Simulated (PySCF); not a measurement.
Run report: CHBrSi, geometry relaxation

The run: geometry relaxation of CHBrSi. Method and program: RKS PBE-D4/def2-SVP, density fitting (PySCF 2.14.0).

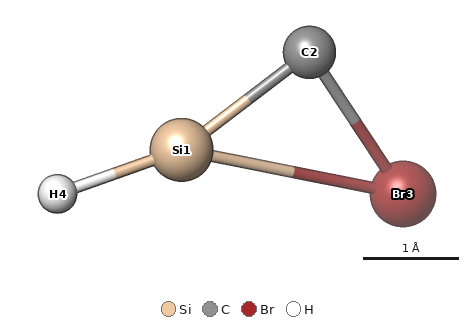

Fig. 1: The input geometry (ball-and-stick view, seen at a tilt; atoms are numbered from 1 in the order of the input). Bond lengths as drawn: Br–C 1.98 Å, Br–Si 2.60 Å, C–Si 1.70 Å and H–Si 1.42 Å.

**Summary**

| quantity | value |
| --- | --- |
| outcome | converged |
| total energy | −78944.5229 eV |
| largest force (length of the vector) at the end | 0.019 eV/Å |
| hardware | 2 threads of AMD EPYC, 23 GiB of memory available, shared host |
| wall time | 42 s (CPU time 80 s) |
| peak memory | 0.66 GiB |

**Input file**
```python
import json, numpy as np
from pyscf import gto, scf, dft, mp, cc
EV, BOHR = 27.211386245988, 0.529177210903
mol = gto.M(atom="""
Si 0.361999 1.523099 0.105521
C -0.345566 0.015751 -0.258711
Br 1.061630 -0.880515 0.811163
H 0.577170 2.924089 0.191137
""", basis="def2-svp", charge=0, spin=0, max_memory=4335, verbose=0)
def mean_field(mol, dm=None):
    mf = dft.RKS(mol, xc="pbe").density_fit()
    mf.conv_tol = 1e-9; mf.grids.level = 4
    mf.kernel(dm0=dm)
    if not mf.converged: mf = mf.newton().run(mf.mo_coeff, mf.mo_occ)
    assert mf.converged
    return mf
def d4(mol):
    from pyscf.dispersion.dftd4 import DFTD4Dispersion
    real = gto.M(atom=[(mol.atom_pure_symbol(i), mol.atom_coord(i)) for i in range(4)], unit='B', charge=mol.charge, spin=None, basis='def2-svp', verbose=0)
    r = DFTD4Dispersion(real, xc="pbe", atm=True).get_dispersion(grad=True); return r["energy"], r["gradient"]
def energy_and_gradient(mol, dm=None):
    mf = mean_field(mol, dm); e, g = d4(mol)
    return mf, (mf.e_tot + e) * EV, (mf.nuc_grad_method().kernel()[:4] + g) * EV / BOHR
out = {}
# rational-function steps on a BFGS-updated Hessian; the first Hessian (eV/A^2) comes from GFN2-xTB
H = np.load("h0.npy"); x = mol.atom_coords(unit="A").ravel(); dm = old = None; trust = 0.2; steps = []
for it in range(90):
    mol.set_geom_(x.reshape(-1, 3), unit="A"); mf, e, g = energy_and_gradient(mol, dm); g = g.ravel(); dm = mf.make_rdm1()
    print(f"relax step {it + 1}: E = {e:.6f} eV, largest force component {abs(g).max():.4f} eV/A", flush=True); steps.append([e, x.reshape(-1, 3).tolist(), (-g).reshape(-1, 3).tolist()])
    if abs(g).max() < 0.03: out['converged'] = True; break
    if old is not None:
        s, z = x - old[0], g - old[1]
        if s @ z > 1e-8: H = H + np.outer(z, z) / (s @ z) - np.outer(H @ s, H @ s) / (s @ H @ s)
        trust = max(0.03, trust / 2) if e > old[2] + 1e-4 else min(0.35, trust * 1.3)
    w, V = np.linalg.eigh(H); w = np.maximum(abs(w), 0.08); f = V.T @ g; M = np.diag(np.append(w, 0.0)); M[-1, :-1] = M[:-1, -1] = f
    dx = V @ (-f / (w - np.linalg.eigvalsh(M)[0])); big = np.linalg.norm(dx.reshape(-1, 3), axis=1).max(); dx *= min(1, trust / big)
    old = (x, g, e); x = x + dx
out.update(energy=e, forces=steps[-1][2], positions=steps[-1][1], steps=steps)
out['s2'] = mf.spin_square()[0]; out['nelec'] = mol.nelec
print(f"Total energy {out['energy']:.6f} eV, <S^2> {out['s2']:.4f}")
json.dump(out, open("out.json", "w"), default=float)
```

Launched with:
```bash
OMP_NUM_THREADS=2 python run.py
```

**What the program printed**
```
relax step 1: E = -78943.941077 eV, largest force component 1.8278 eV/A
relax step 2: E = -78944.142824 eV, largest force component 0.6040 eV/A
relax step 3: E = -78944.166024 eV, largest force component 0.1503 eV/A
relax step 4: E = -78943.999184 eV, largest force component 1.7396 eV/A
relax step 5: E = -78944.173246 eV, largest force component 1.0795 eV/A
relax step 6: E = -78944.303851 eV, largest force component 0.7194 eV/A
relax step 7: E = -78944.486830 eV, largest force component 0.6579 eV/A
relax step 8: E = -78944.450192 eV, largest force component 0.8147 eV/A
relax step 9: E = -78944.515804 eV, largest force component 0.3099 eV/A
relax step 10: E = -78944.520006 eV, largest force component 0.1965 eV/A
relax step 11: E = -78944.522318 eV, largest force component 0.1578 eV/A
relax step 12: E = -78944.522647 eV, largest force component 0.0634 eV/A
relax step 13: E = -78944.522937 eV, largest force component 0.0140 eV/A
```

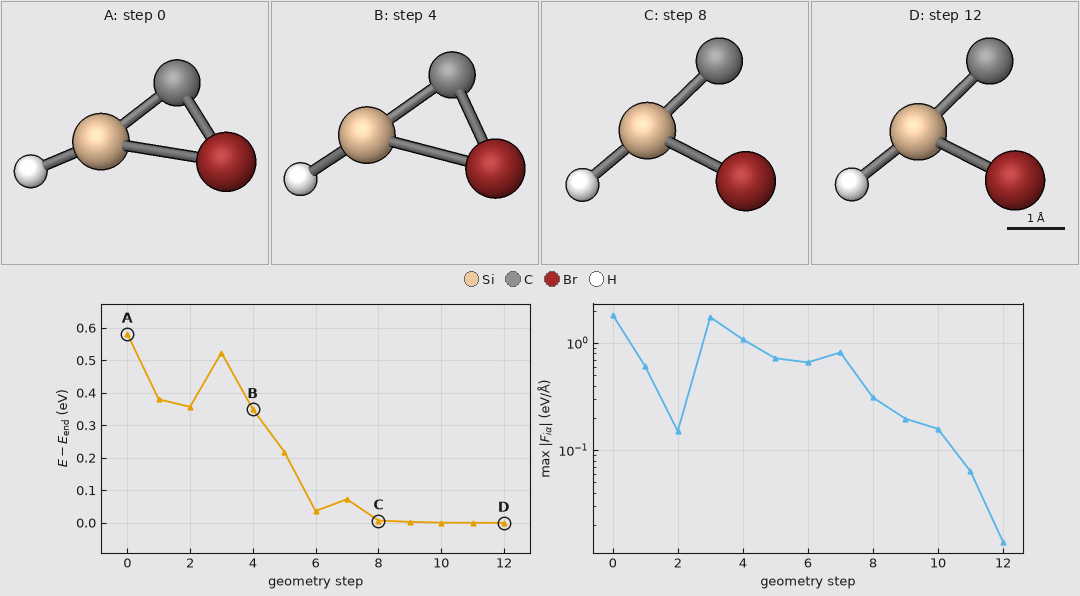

Fig. 2: Frames of the relaxation (ball-and-stick view, seen at a tilt) above the curves, on which the letters mark them (the first geometry is step 0 here and step 1 in the log).

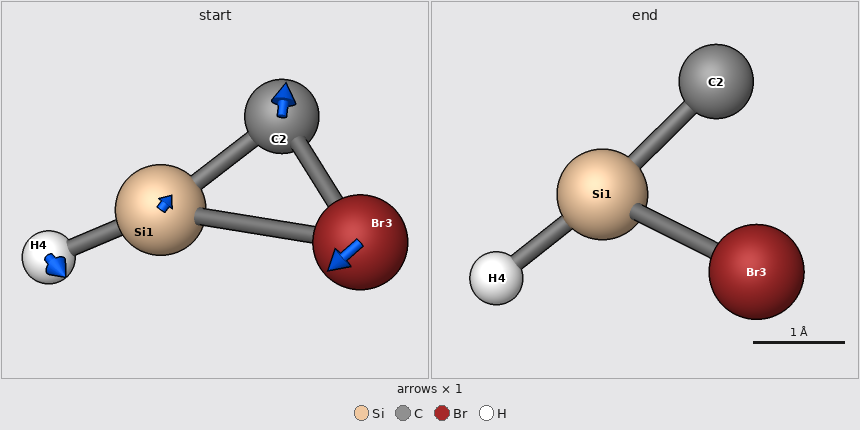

Fig. 3: Before (left) and after (right) the relaxation, at one scale (ball-and-stick view, seen at a tilt). The blue arrows give the displacements, at true length. Over 12 geometry steps the energy falls by 0.582 eV. The largest force component goes from 1.8 to 0.014 eV/Å. Br3 moves most after the best rigid fit: 0.50 Å. Largest moves by element: Br 0.50 Å, C 0.42 Å, H 0.37 Å, Si 0.22 Å. Among the contacts that change: C2–Br3 1.982 → 2.466 Å, Si1–Br3 2.601 → 2.307 Å, Si1–H4 1.420 → 1.510 Å, Si1–C2 1.705 → 1.773 Å. Among the angles that change: Br3–Si1–H4 148.7° → 115.5°, C2–Si1–Br3 49.6° → 73.1°, C2–Si1–H4 161.5° → 171.4°. (Atoms are counted from 1 in the order of the input.)

```
Total energy -78944.522937 eV, <S^2> 0.0000
```

**Trajectory as extended XYZ (Å, eV, eV/Å), 13 frames, from step=1 to step=13**
```
4
Properties=species:S:1:pos:R:3:forces:R:3 step=1 energy=-78943.94108
Si    0.3620    1.5231    0.1055   -0.4013  -0.6642  -0.3652
C    -0.3456    0.0158   -0.2587   -1.1012  -0.0452  -0.7572
Br    1.0616   -0.8805    0.8112    1.0832  -1.1177   0.8753
H     0.5772    2.9241    0.1911    0.4192   1.8278   0.2472
4
Properties=species:S:1:pos:R:3:forces:R:3 step=2 energy=-78944.14282
Si    0.2855    1.5467    0.0282    0.3323   0.2684   0.1010
C    -0.3669   -0.0152   -0.2669   -0.3261  -0.6040  -0.1293
Br    1.1074   -0.9424    0.8532   -0.0048   0.0190  -0.0042
H     0.6288    2.9947    0.2349   -0.0015   0.3173   0.0325
4
Properties=species:S:1:pos:R:3:forces:R:3 step=3 energy=-78944.16602
Si    0.3097    1.5353    0.0060    0.1129  -0.0953  -0.1098
C    -0.4518   -0.0233   -0.1595   -0.0757  -0.1224   0.0388
Br    1.1791   -0.9285    0.8023   -0.0465   0.1503  -0.0272
H     0.6166    3.0079    0.2009    0.0088   0.0671   0.0988
4
Properties=species:S:1:pos:R:3:forces:R:3 step=4 energy=-78943.99918
Si    0.4589    1.4693   -0.1418   -1.4738  -1.4508  -0.1087
C    -0.7193   -0.0324    0.0469    1.7319   1.7396  -0.0558
Br    1.2641   -0.8531    0.7334   -0.3513   0.7450  -0.0704
H     0.6447    3.0127    0.2159    0.0928  -1.0349   0.2351
4
Properties=species:S:1:pos:R:3:forces:R:3 step=5 energy=-78944.17325
Si    0.4186    1.4740   -0.1073   -0.7195  -0.6665  -0.1927
C    -0.6165   -0.0441   -0.0868    0.8133   1.0795   0.0871
Br    1.2372   -0.8378    0.7754   -0.1382   0.5520  -0.0293
H     0.6091    3.0043    0.2729    0.0439  -0.9647   0.1351
4
Properties=species:S:1:pos:R:3:forces:R:3 step=6 energy=-78944.30385
Si    0.3368    1.4505   -0.0709   -0.2802  -0.7194  -0.1389
C    -0.5893   -0.0813   -0.1429    0.1618   0.4591  -0.0012
Br    1.2768   -0.6966    0.8924   -0.0264   0.5758  -0.0652
H     0.6241    2.9350    0.1724    0.1452  -0.3158   0.2047
4
Properties=species:S:1:pos:R:3:forces:R:3 step=7 energy=-78944.48683
Si    0.2758    1.3522    0.0027   -0.4151   0.6579  -0.3043
C    -0.6402   -0.1076   -0.3994   -0.1446   0.0341  -0.1210
Br    1.3276   -0.4182    0.9305    0.5020  -0.4301   0.3996
H     0.6862    2.7835    0.3154    0.0587  -0.2617   0.0254
4
Properties=species:S:1:pos:R:3:forces:R:3 step=8 energy=-78944.45019
Si    0.1129    1.3301   -0.0468    0.8147  -0.1444   0.5647
C    -0.5947   -0.2516   -0.3631    0.0593  -0.4126   0.0574
Br    1.6017   -0.2193    1.0190   -0.8041   0.4932  -0.5547
H     0.5338    2.7511    0.2376   -0.0694   0.0632  -0.0667
4
Properties=species:S:1:pos:R:3:forces:R:3 step=9 energy=-78944.51580
Si    0.1847    1.3454   -0.0324    0.3099   0.1677   0.2318
C    -0.6166   -0.1857   -0.3800   -0.0716  -0.2829  -0.0300
Br    1.4543   -0.3122    1.0026   -0.2117   0.1775  -0.1649
H     0.6334    2.7623    0.2569   -0.0264  -0.0621  -0.0380
4
Properties=species:S:1:pos:R:3:forces:R:3 step=10 energy=-78944.52001
Si    0.1834    1.3408    0.0098   -0.0050   0.1965  -0.0074
C    -0.6387   -0.1686   -0.3895   -0.0922  -0.1929  -0.0501
Br    1.4560   -0.3064    0.9557    0.0682  -0.1117   0.0520
H     0.6559    2.7449    0.2559    0.0290   0.1093   0.0054
4
Properties=species:S:1:pos:R:3:forces:R:3 step=11 energy=-78944.52232
Si    0.1860    1.3545   -0.0012    0.0530   0.1578   0.0407
C    -0.6390   -0.1616   -0.3831   -0.0602  -0.1150  -0.0365
Br    1.4345   -0.3320    0.9478    0.0128  -0.0169   0.0093
H     0.6734    2.7593    0.2655   -0.0058  -0.0253  -0.0135
4
Properties=species:S:1:pos:R:3:forces:R:3 step=12 energy=-78944.52265
Si    0.1898    1.3572   -0.0066    0.0101   0.0634   0.0209
C    -0.6377   -0.1621   -0.3859   -0.0189  -0.0400  -0.0172
Br    1.4229   -0.3288    0.9659    0.0078  -0.0076   0.0052
H     0.6769    2.7622    0.2551    0.0007  -0.0153  -0.0094
4
Properties=species:S:1:pos:R:3:forces:R:3 step=13 energy=-78944.52294
Si    0.1800    1.3659   -0.0006    0.0094   0.0095   0.0131
C    -0.6482   -0.1550   -0.3805   -0.0007   0.0044  -0.0047
Br    1.4082   -0.3285    0.9697   -0.0005   0.0006  -0.0003
H     0.7044    2.7630    0.2307   -0.0085  -0.0140  -0.0085
```
